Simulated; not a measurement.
**Cd2S: properties of a relaxed candidate**

The task, for Cd2S: see whether it has a gap, which orbitals make up the states near it and how charge is shared, tighten the relaxation, compute its phonons and get the carriers' masses.

Computed with an electronic-structure code (DFT PBE, scalar-relativistic, plane waves, PAW, unless a step's input says otherwise).

1 further run of the same task is left out (set aside as unsound or not needed).

### 1 The starting structure

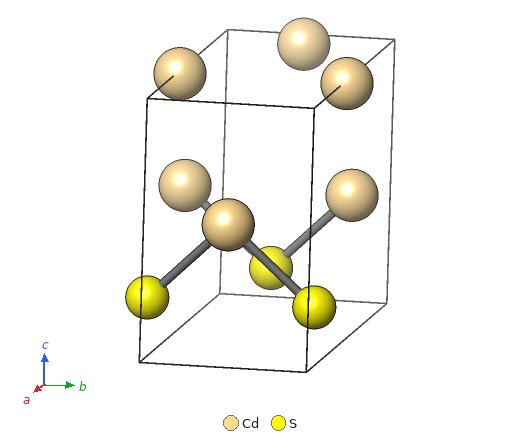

Start, viewed slightly off an axis; cadmium orange, sulfur yellow. The cell drawn here is the conventional one.

As a file:

```cif
data_structure
_symmetry_space_group_name_H-M 'Cm'
_symmetry_Int_Tables_number 8
_cell_length_a 7.0795
_cell_length_b 3.8602
_cell_length_c 5.9429
_cell_angle_alpha 90.000
_cell_angle_beta 96.732
_cell_angle_gamma 90.000
_cell_volume 161.29
loop_
_atom_site_label
_atom_site_type_symbol
_atom_site_symmetry_multiplicity
_atom_site_Wyckoff_symbol
_atom_site_fract_x
_atom_site_fract_y
_atom_site_fract_z
_atom_site_occupancy
Cd1 Cd 2 a 0.48489 0.00000 0.53626 1
Cd2 Cd 2 a 0.09188 0.50000 0.98739 1
S1 S 2 a 0.42327 0.50000 0.22634 1
```

It is the end of an earlier relaxation with the same method, from a generated guess; it needn't be the stable form of this composition. At a tolerance of 0.02 Å it has space group Cm (No. 8); it has 26.88 Å³/atom, an uncorrected energy of -0.29 eV/atom over the elements.

### 2 Static run: bands, density of states and charges

Contents of input.yaml:

```yaml
crystal:
  lattice:
    - [3.539366538, -1.9301070761, -0.0534588438]
    - [3.539366538, 1.9301070761, -0.0534588438]
    - [-0.6074250871, 0.0, 5.9117524604]
  atoms:
    - { symbol: Cd, position: [0.5151148216, 0.5151148216, 0.4637357666] }
    - { symbol: Cd, position: [0.40811595, 0.40811595, 0.0126074352] }
    - { symbol: S, position: [0.0767300752, 0.0767300752, 0.7736567983] }
basis:
  ecutwfc: 420
kpoints:
  mp_grid: { grid: [10, 10, 6] }
  band_path:
    path:
      - [[0.0, 0.0, 0.0], [-0.32536361, 0.32536361, 0.0]]
      - [[0.32536361, 0.67463639, 0.0], [0.5, 0.5, 0.0], [0.0, 0.0, 0.0], [0.5, 0.5, -0.5], [0.31483963, 0.68516037, -0.5]]
      - [[-0.31483963, 0.31483963, -0.5], [0.0, 0.0, -0.5], [0.0, 0.0, 0.0]]
      - [[0.0, 0.5, -0.5], [0.0, 0.0, 0.0], [0.0, 0.5, 0.0]]
    npoints: 14
hamiltonian:
  xc: pbe
scf:
  occupations: { method: gaussian, width: 0.01 }
  n_extra_bands: 7
output:
  forces: true
  stress: true
  eigenvalues: true
  populations: true
  dos: { projected: true, de: 0.02, nscf_kmesh: { grid: [12, 12, 8] } }
  bader: true
  write_density: true
  write_potential: true
  elf: true
  volumetric_format: npy
```

Started as:

```
dft run input.yaml --threads 1 --pin off --max-ram 2560MiB --backend cpu --events-out ev --progress --plain --runs-dir out
```

The log of the run:

```text
Warning: RAYON_NUM_THREADS=1 ignored (pool sized by the plan → 1); use --threads N
scf.n_extra_bands = 7 over 23 filled bands (N_el = 46.0): the run solves 30 bands
Engine: dft, x86_64-unknown-linux-gnu
Pseudopotentials: kind: paw
Pseudopotential: Cd, paw, valence charge 20, recommended cutoff 420 eV (normal), Cd.paw
Pseudopotential: S, paw, valence charge 6, recommended cutoff 420 eV (normal), S.paw
Functional definition: PBE
  parameter kappa = 0.804
  parameter beta = 0.06672455060314922
  exchange = pbe_x(kappa = kappa, mu = beta*pi^2/3)
  correlation = pbe_c(beta = beta)
Crystal: 3 atoms, lattice volume = 80.645 Å³
Basis set: ecut = 420 eV, 1609 PW (Γ), exchange–correlation on 54×54×80 points (8 copies of the dense FFT grid, shifted against one another)
Bands: 30, of which v1, the nominal top of the filled ones, is band 23 counted from 1 (22 counted from 0)
Symmetry: 2 space group operations
Space group: Cm (ITA 8), of the structure as read, at distance tolerance 4.3e-5 Å
k-points: 172 of 600 (time reversal used)
Non-local potential: Cd, projectors of the file, l = 0: 3, l = 1: 2, l = 2: 2, l = 3: 1
Non-local potential: S, projectors of the file, l = 0: 2, l = 1: 2, l = 2: 2
PAW form: soft (Blöchl's): semilocal exchange-correlation on the pseudo side does not see the compensation charge
PAW one-centre angular grid: Cd, 590 points (default); XC on 64 Gauss nodes
PAW one-centre angular grid: S, 110 points (default); XC on 64 Gauss nodes
Initial density: superposition of atomic densities (neutral atoms: chi_scale 0, normalization atom), corrected by the library's trained network
Initial wavefunctions: pseudopotential atomic-orbital guess
Functional: x = pbe(κ = 0.804, μ = 0.2195149727645171), c = pbe(β = 0.06672455060314922)
SCF iter   1: F=—  HF=-17411.847335 eV  |F-HF|=—  |Δ(HF+E_count)|=         —  Δρ=2.01e-3  dr2=3.69e-3  ethr=1.77e-3  ⟨swp⟩=6.2  Hψ=22014  notcnv=0
preconditioner: auto → Resta (q_TF=auto, 2.485 Å⁻¹)  ε∞=4.3  [insulator: Δε(μ)=0.246 eV  Ē_g=12.376 eV  σ=0.010 eV  W_gap=1.00  n_scr=22 (ndim 8)  ℏωp=22.6 eV  f_vac=0.081  D(μ)=0.00/eV (n_scr^D=0)  ε∞_Penn≈4.3]
SCF iter   2: F=—  HF=-17411.848059 eV  |F-HF|=—  |Δ(HF+E_count)|=   7.24e-4  Δρ=1.15e-3  dr2=1.19e-3  ethr=8.03e-6  ⟨swp⟩=2.8  Hψ=9763  notcnv=0  defer=349
SCF iter   3: F=—  HF=-17411.848050 eV  |F-HF|=—  |Δ(HF+E_count)|=   8.99e-6  Δρ=3.06e-4  dr2=1.38e-4  ethr=2.59e-6  ⟨swp⟩=2.1  Hψ=6462  notcnv=0  defer=349
SCF iter   4: F=—  HF=-17411.848046 eV  |F-HF|=—  |Δ(HF+E_count)|=   4.66e-6  Δρ=1.00e-4  dr2=1.17e-5  ethr=2.99e-7  ⟨swp⟩=2.1  Hψ=7253  notcnv=0  defer=349
SCF iter   5: F=—  HF=-17411.848108 eV  |F-HF|=—  |Δ(HF+E_count)|=   6.18e-5  Δρ=4.45e-5  dr2=1.37e-6  ethr=2.54e-8  ⟨swp⟩=2.0  Hψ=7391  notcnv=0  defer=349
SCF iter   6: F=—  HF=-17411.848108 eV  |F-HF|=—  |Δ(HF+E_count)|=   1.93e-7  Δρ=1.28e-5  dr2=1.67e-7  ethr=2.99e-9  ⟨swp⟩=2.0  Hψ=8423  notcnv=0  defer=349
SCF iter   7: F=-17411.848108 eV  HF=-17411.848108 eV  |F-HF|=1.77e-8  |Δ(HF+E_count)|=   1.11e-7  Δρ=3.78e-6  dr2=1.39e-8  ethr=2.17e-10  ⟨swp⟩=11.6  Hψ=31428  notcnv=0
SCF 1 converged in 7 iterations: F = -17411.848108 eV  dr2 = 1.39e-8
NSCF: frozen V_eff on 130 k-points
NSCF: frozen V_eff on 320 k-points
SCF converged after 7 iterations
Free energy (F): -17411.848108 eV
Harris-Foulkes:  -17411.848108 eV  (|F-HF|=1.77e-8)
Internal energy: -17411.848108 eV  (E = F + TS)
E sigma→0 (E₀):  -17411.848108 eV
Fermi energy:    7.987720 eV
--- Per-component energies (eV) ---
  E_band       = -1005.131426
  E_kinetic    = 1115.580127
  E_local      = -7669.551066  (includes V_loc(G=0)·N_el)
  E_nonlocal   = 94.249554
  E_hartree    = 3534.572083
  E_xc         = -449.774790
  E_vxc        = -529.517928  (∫ρ·V_xc dr)
  E_paw        = -8766.457276  (= ΣΔE_a)
  E_vpaw       = -1085.037102  (= ΣTr[D̂ρ^β])
  E_aug_tail   = 0.000029  (compensation charges beyond the density's cutoff)
  E_ewald      = -5270.466769
  E_smearing   = -0.000000  (= −TS)
  E_closure    = 0.000000  (closes the sum)
  Σ components = -17411.848108   (vs F -17411.848108, Δ=0.00e0)
--- Forces (eV/Å), atoms counted from 1 ---
  atom   1  Cd    -0.00045359     0.00000000     0.00029185
  atom   2  Cd     0.00201290     0.00000000    -0.00031614
  atom   3  S     -0.00155501    -0.00000000     0.00001095
  max |Σ_I F_I| component: 1.33e-5 eV/Å
--- Stress (GPa, compression-positive) ---
        0.003572      -0.000000       0.006946
       -0.000000      -0.002649       0.000000
        0.006946       0.000000       0.008441
  P = ⅓ Tr σ = 0.0031 GPa (0.031 kbar)
--- Band table (eV; the first three rows and the last of 172) ---
  k-point 0: bands = ["-94.1317", "-94.0626", "-55.2445", "-55.1791", "-55.1659", "-55.1360", "-55.1258", "-55.0983", "-4.8393", "-0.6274", "-0.3535", "-0.2688", "-0.1372", "-0.0752", "-0.0301", "0.0031", "0.1321", "0.2580", "0.2842", "4.0485", "4.3970", "6.8491", "6.8540", "10.6763", "12.0751", "13.9755", "14.7923", "16.1515", "16.6053", "17.1213"]
  k-point 1: bands = ["-94.1317", "-94.0626", "-55.2445", "-55.1787", "-55.1659", "-55.1360", "-55.1259", "-55.0986", "-4.8310", "-0.6202", "-0.3349", "-0.2975", "-0.1355", "-0.0692", "-0.0339", "-0.0080", "0.1501", "0.2659", "0.2875", "3.3045", "5.3482", "6.8373", "6.8723", "10.1376", "12.4625", "14.1002", "14.7664", "15.9963", "16.4353", "16.9545"]
  k-point 2: bands = ["-94.1317", "-94.0626", "-55.2445", "-55.1778", "-55.1659", "-55.1360", "-55.1262", "-55.0992", "-4.8141", "-0.5985", "-0.3573", "-0.2874", "-0.1302", "-0.0898", "-0.0527", "-0.0023", "0.2211", "0.2234", "0.3199", "2.7050", "6.5610", "6.8202", "6.9091", "9.1061", "13.0757", "14.3229", "14.7005", "15.6248", "16.2113", "16.5630"]
  k-point 171: bands = ["-94.1317", "-94.0625", "-55.2450", "-55.1774", "-55.1660", "-55.1361", "-55.1268", "-55.0995", "-4.4740", "-0.5305", "-0.3476", "-0.2083", "-0.2020", "-0.0350", "0.0376", "0.1036", "0.1846", "0.3656", "0.4526", "3.5091", "4.4097", "6.4100", "6.9069", "9.6044", "10.1137", "13.2001", "13.5520", "14.7908", "15.8048", "16.8523"]
--- Löwdin populations: 3 sites ---
  site symbol       q [e]
     0     Cd     19.2910
     1     Cd     19.1135
     2      S      7.1731
  spilling = 0.009184 (of n_electrons = 46.000000)
--- Bader charges: 3 sites ---
  site symbol  charge [e]  shift [e]
     0     Cd      0.3939     0.0007
     1     Cd      0.5208     0.0010
     2      S     -0.9147     0.0017
  estimated error of the sums over rays = 3.4e-4 e
```

Wall time 2 min (1 thread of Intel Xeon Platinum 8259CL at 2.50GHz (Skylake/Cascade Lake), shared host); peak memory 0.73 GiB.

By site:

```tsv
atom	Löwdin electrons	Bader charge (e)	Bader volume (Å³)
Cd1	19.29	+0.39	28.7
Cd2	19.11	+0.52	25.2
S3	7.17	-0.91	26.7
```

The Löwdin counts miss 0.42 of the 46 electrons, which the atomic orbitals do not span, so they are no charges.

bands.tsv at the labelled points (eV, zero at the valence-band top; the bands nearest the gap):

```tsv
point	band 20	band 21	band 22	band 23	band 24	band 25	band 26	band 27
Γ	-3.82	-3.47	-1.02	-1.01	2.81	4.21	6.11	6.93
C	-4.47	-3.16	-2.24	0.00	2.18	2.56	3.15	4.10
C2	-4.47	-3.16	-2.24	0.00	2.18	2.56	3.15	4.10
Y2	-4.58	-2.84	-1.64	-1.04	1.57	2.40	4.29	6.44
Γ	-3.82	-3.47	-1.02	-1.01	2.81	4.21	6.11	6.93
M2	-4.36	-3.46	-1.46	-0.96	1.74	2.25	5.33	5.69
D	-4.37	-2.97	-2.56	-1.30	1.63	4.04	4.69	5.76
D2	-4.37	-2.97	-2.56	-1.30	1.63	4.04	4.69	5.76
A	-5.38	-1.07	-0.94	-0.24	0.25	5.59	6.44	6.80
Γ	-3.82	-3.47	-1.02	-1.01	2.81	4.21	6.11	6.93
L2	-4.66	-2.95	-2.00	-1.43	2.68	3.15	4.87	5.51
Γ	-3.82	-3.47	-1.02	-1.01	2.81	4.21	6.11	6.93
V2	-4.80	-2.44	-1.79	-0.37	1.32	1.60	4.42	5.72
```

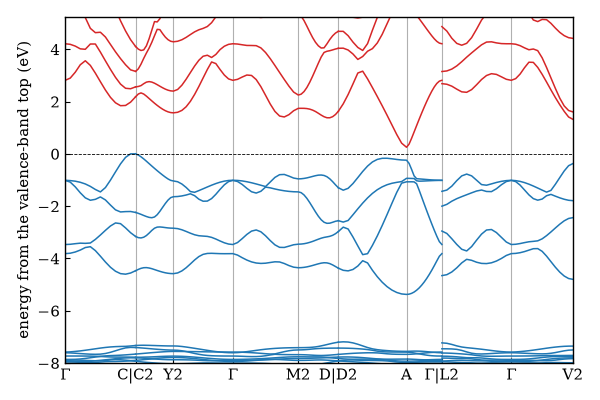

Bands along the path; filled bands blue, empty bands red. Deeper bands lie below the window drawn.

Counts of states by energy window (eV from the valence-band top), total and by projection:

```
from  to  total  Cd 5s  Cd 4d  S 3p
  -8  -7  13.16   0.04  12.87  0.15
  -7  -6   0.00   0.00   0.00  0.00
  -6  -5   0.06   0.04   0.00  0.02
  -5  -4   1.74   0.68   0.09  0.91
  -4  -3   1.41   0.41   0.07  0.85
  -3  -2   1.42   0.16   0.07  1.10
  -2  -1   2.00   0.28   0.07  1.51
  -1   0   1.36   0.62   0.02  0.55
   0   1   0.01   0.01   0.00  0.00
   1   2   0.71   0.24   0.00  0.07
   2   3   1.60   0.58   0.01  0.19
   3   4   1.36   0.29   0.00  0.13
   4   5   1.90   0.19   0.00  0.12
   5   6   1.95   0.07   0.00  0.07
```

Below -8 eV lie 25 or so more states.

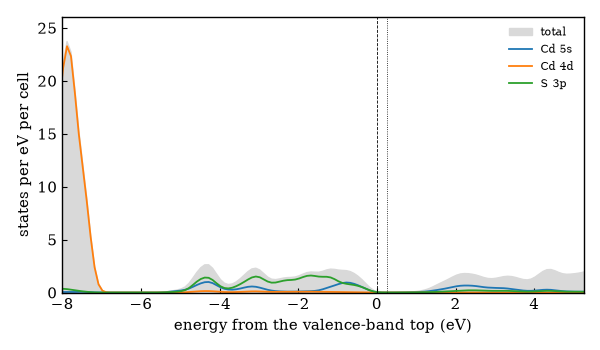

Total and projected density of states, smoothed over about 0.40 eV. The dotted line marks the lowest empty level found on the path.

The maps below are laid out on this run's own conventional cell (a, b, c = 7.080, 3.860, 5.943 Å).

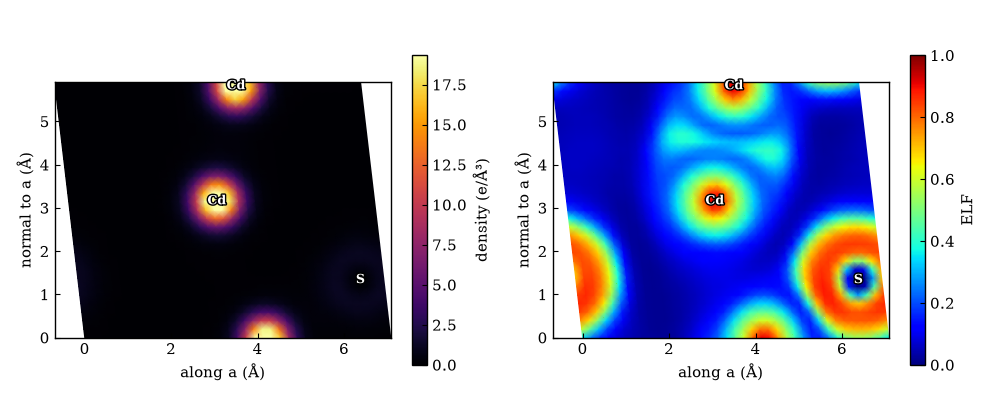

Density (left) and ELF (right) in a lattice plane of the grid's cell (edges 7.08 and 5.94 Å, at 0.000 of the third edge), which holds Cd and S. Only atoms in the plane are labelled; the density scale stops at 19.33 e/Å³. Both are smooth fields of the valence electrons: close to the nuclei they are not physical.

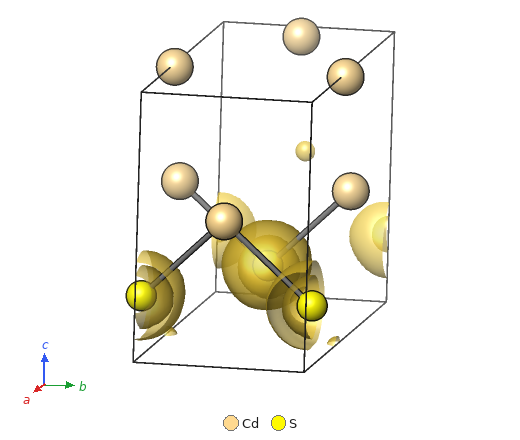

Surface of ELF = 0.82, drawn in one cell.

Maxima of ELF outside the ion cores: 0.88 in the shell around S, 0.8 Å from S.

### 3 Tight relaxation for the response runs, on the response runs' mesh and smearing

Contents of input.yaml:

```yaml
crystal:
  lattice:
    - [3.539366538, -1.9301070761, -0.0534588438]
    - [3.539366538, 1.9301070761, -0.0534588438]
    - [-0.6074250871, 0.0, 5.9117524604]
  atoms:
    - { symbol: Cd, position: [0.5151148216, 0.5151148216, 0.4637357666] }
    - { symbol: Cd, position: [0.40811595, 0.40811595, 0.0126074352] }
    - { symbol: S, position: [0.0767300752, 0.0767300752, 0.7736567983] }
basis:
  ecutwfc: 420
kpoints:
  mp_grid: { grid: [10, 10, 6] }
hamiltonian:
  xc: pbe
scf:
  occupations: { method: fixed }
output:
  forces: true
  stress: true
  eigenvalues: true
relax:
  adjacent_minimum: "off"
  f_tol: 0.001
  max_steps: 60
  cell: { stress_tol: 0.01 }
```

Started as:

```
dft run input.yaml --threads 1 --pin off --max-ram 2560MiB --backend cpu --events-out ev --progress --plain --runs-dir out
```

The log of the run (excerpt; [...] marks lines left out):

```text
Warning: RAYON_NUM_THREADS=1 ignored (pool sized by the plan → 1); use --threads N
[...]
Pseudopotentials: kind: paw
Pseudopotential: Cd, paw, valence charge 20, recommended cutoff 420 eV (normal), Cd.paw
Pseudopotential: S, paw, valence charge 6, recommended cutoff 420 eV (normal), S.paw
Functional definition: PBE
[...]
Crystal: 3 atoms, lattice volume = 80.645 Å³
Basis set: ecut = 420 eV, 1609 PW (Γ), exchange–correlation on 54×54×80 points (8 copies of the dense FFT grid, shifted against one another)
Bands: 28, of which v1, the nominal top of the filled ones, is band 23 counted from 1 (22 counted from 0)
Symmetry: 2 space group operations
Space group: Cm (ITA 8), of the structure as read, at distance tolerance 4.3e-5 Å
k-points: 172 of 600 (time reversal used)
[...]
--- Stress (GPa, compression-positive) ---
       -0.000760      -0.000000       0.000742
       -0.000000      -0.002500      -0.000000
        0.000742      -0.000000      -0.000768
  P = ⅓ Tr σ = -0.0013 GPa (-0.013 kbar)
--- Band table (eV; the first three rows and the last of 172) ---
[... band rows left out ...]
[...]
--- Relaxed structure (3 steps of the walk, 3 accepted, 1 SCFs on fresh bases) ---
  F+E_penalty+E_count = -17411.84810964 eV   max|allowed force component| = 3.712e-4 eV/Å   (the final SCF, on the basis selected at the relaxed cell)
  cell:  # Å, volume = 80.6502 Å³
    - [3.5392922081592393, -1.929989425977626, -0.05326888583238974]
    - [3.5392922081592393, 1.929989425977626, -0.05326888583238974]
    - [-0.6070828383896464, 1.7947266167315834e-19, 5.912560733412233]
  atoms:
    - { symbol: Cd, position: [0.514896551300685, 0.514896551300685, 0.4637364790627871] }
    - { symbol: Cd, position: [0.40829176205298384, 0.40829176205298384, 0.012580737806703823] }
    - { symbol: S, position: [0.07677253344633114, 0.07677253344633114, 0.7736827832305089] }
```

It took 1.9 min on 1 thread of Intel Xeon Platinum 8259CL at 2.50GHz (Skylake/Cascade Lake), shared host; peak memory 0.64 GiB.

Relaxation path:

| step | energy from step 1 (eV/cell) | largest force component (eV/Å) | pressure (GPa) | volume (Å³) |
| --- | --- | --- | --- | --- |
| 1 | 0.0000 | 0.0020 | 0.00 | 80.65 |
| 2 | 0.0000 | 0.0012 | 0.00 | 80.65 |
| 3 | 0.0000 | 0.0004 | 0.00 | 80.65 |
| 4 | 0.0000 | 0.0004 | 0.00 | 80.65 |

Step 1 is the start. Step 4 repeats the geometry before it on a plane-wave basis chosen anew for that cell, so its energy need not be comparable with the rows above.

Lengths and angles in the start's conventional setting:

|  | before | after | change |
| --- | --- | --- | --- |
| a (Å) | 7.080 | 7.079 | 0.0 % |
| b (Å) | 3.860 | 3.860 | 0.0 % |
| c (Å) | 5.943 | 5.944 | 0.0 % |
| volume (Å³/atom) | 26.88 | 26.88 | 0.0 % |
| shortest distance (Å) | 2.596 | 2.597 | 0.0 % |
| space group (0.01 Å) | Cm | Cm | same |

Forces and stress were held to the start's 2 operations: a distortion of lower symmetry was not tested.

[end of part 1 of 2]
